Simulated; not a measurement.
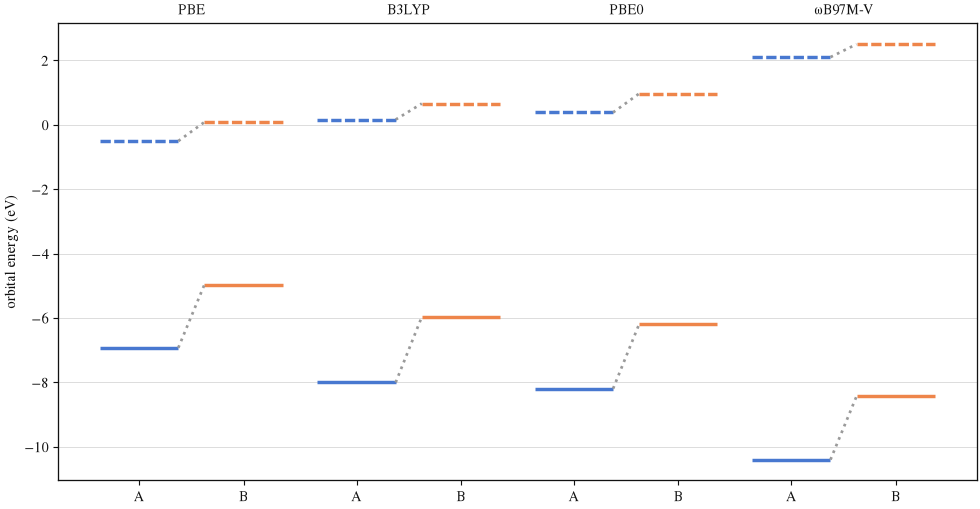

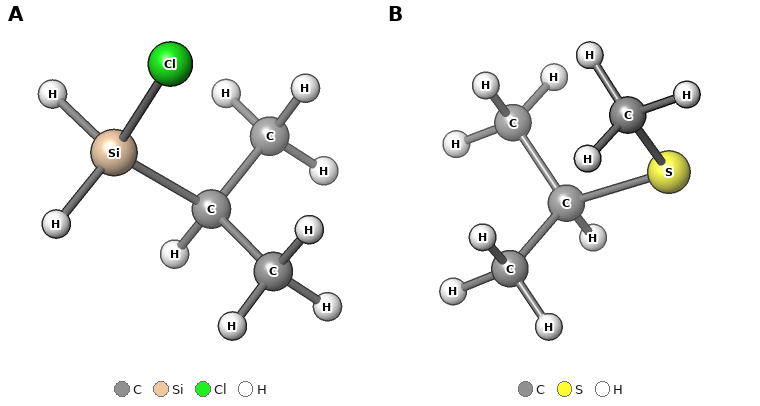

One change: A, C₃H₉ClSi (SMILES CC(C)[SiH2]Cl), becomes B, C₄H₁₀S (SMILES CSC(C)C). SiH₂Cl (bound through Si) on C is replaced by CH₃S (bound through S). HOMO (solid) and LUMO (dashed) computed in def2-TZVPP at PBE0-D4/def2-TZVP geometries, both minima by their frequencies, gas phase. Empty levels above zero depend strongly on the basis.

What does the change do to HOMO and LUMO?

Answer. PBE: the HOMO rises by 1.96 eV, the LUMO rises by 0.59 eV, and the separation goes from 6.42 to 5.05 eV. B3LYP: the HOMO rises by 2.03 eV, the LUMO rises by 0.50 eV, and the separation goes from 8.16 to 6.63 eV. PBE0: the HOMO rises by 2.01 eV, the LUMO rises by 0.59 eV, and the separation goes from 8.58 to 7.16 eV. ωB97M-V: the HOMO rises by 1.97 eV, the LUMO rises by 0.40 eV, and the separation goes from 12.50 to 10.93 eV.

Do the functionals agree on the effect?

Answer. They agree on the direction for both levels; the HOMO shift lies between 1.96 and 2.03 eV and the LUMO shift between 0.40 and 0.59 eV, while the separations themselves differ by up to 6.1 eV between functionals.

Caveats: one conformer of each flexible molecule.
